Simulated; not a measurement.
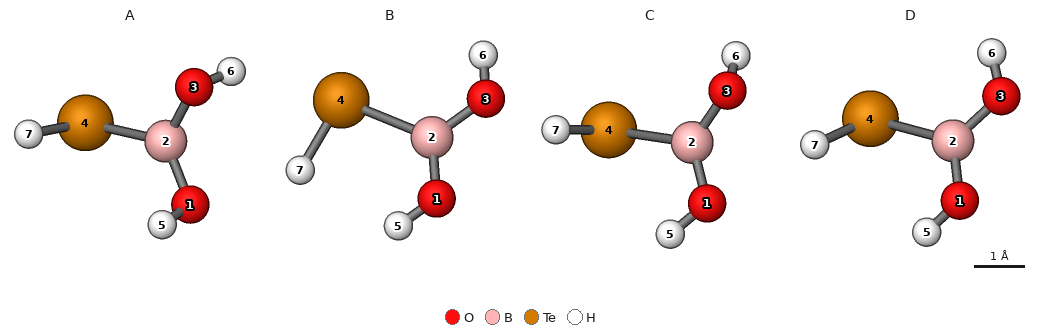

4 geometries from one relaxation of BH₃TeO₂, in shuffled order. The picture is a ball-and-stick view, seen at a tilt.

The run was meant to prepare an end point of a later path (hydrogen shift) calculation, from a guessed geometry; whether the relaxed structure still is that end point isn't judged here.

Computed with RKS B3LYP/def2-SVPD. Settings: no spin polarisation; force threshold 0.02 eV/Å; at most 50 steps.

### Order the frames from highest to lowest energy.

A, C, D, B. They are steps 0, 5, 13, 28, at +1.462 eV, +0.293 eV, +0.060 eV relative to the last. The atom that moves furthest after the best rigid fit is H7 (0.87 Å). Largest moves by element: H 0.87 Å, O 0.79 Å, Te 0.74 Å, B 0.26 Å. Near-neighbour distances that change, for instance: B2–Te4 2.156 → 2.232 Å, B2–O3 1.428 → 1.357 Å, O1–H5 1.014 → 0.960 Å, O1–B2 1.407 → 1.355 Å. Among the angles between lasting bonds that change: B2–O3–H6 106.3° → 117.8°, B2–O1–H5 107.2° → 116.5°. Among other motions, groups turn about B2–O3 by about 90°, B2–Te4 by about 90°, O1–B2 by about 85°. The energy falls by 1.462 eV in 24 accepted moves (28 points after the start). Largest force component: 2.3 eV/Å at the start, 0.014 eV/Å at the end. The line search rejected the trial steps at points 8, 18, 21, 24 of the run, counted from 0.

Run time: the B3LYP/def2-SVPD relaxation behind this (7 atoms in its input) took 2 min of wall time on 2 threads of Arm Neoverse V1, with a peak memory of 0.31 GiB. The command was `dft run input.yaml --threads 2 --pin off --max-ram 3072MiB --backend cpu --events-out ev --progress --plain --runs-dir out`. The host was shared with other jobs. The program was a development build.
